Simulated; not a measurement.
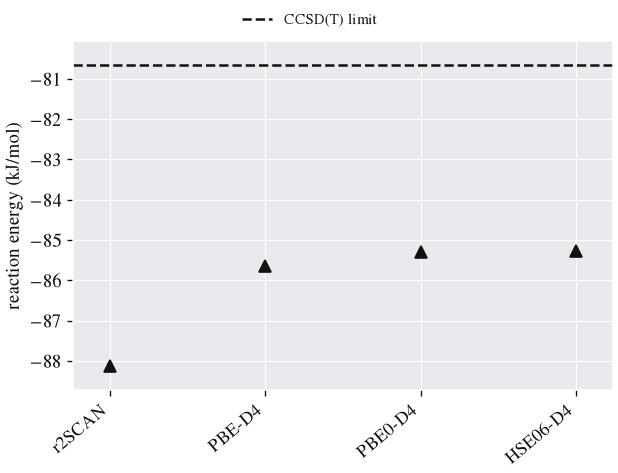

Electronic reaction energy of BGeH₅O (O[BH][GeH3]) + SiH₄S ([SiH3]S) → BSiH₅SO (OBS[SiH3]) + GeH₄ ([GeH4]) (SMILES in brackets) at several levels (functionals in def2-TZVPP unless a basis is named), isolated molecules at PBE0-D4 triple-zeta geometries, minima by their frequencies, no zero-point or thermal terms. The line is frozen-core CCSD(T) at the basis limit (MP2 extrapolated from triple and quadruple zeta, plus CCSD(T) less MP2 in a smaller set). No dispersion term is added to r2SCAN.

What do zero-point energy and temperature add?

Answer. Zero-point change 1.2 kJ/mol; at 298.15 K and 1 bar the CCSD(T) limit plus thermal terms gives an enthalpy of reaction of −80.0 and a free energy of −70.0 kJ/mol (harmonic PBE0-D4 modes, ideal gas).

What range do the values span, the line included?

Answer. From −88.1 kJ/mol (r2SCAN) to −80.7 kJ/mol (CCSD(T) limit).

Note: no scalar relativity up to krypton; outer-core shells are correlated without core-valence functions, which makes the correlated values less sure; one conformer of each flexible molecule.
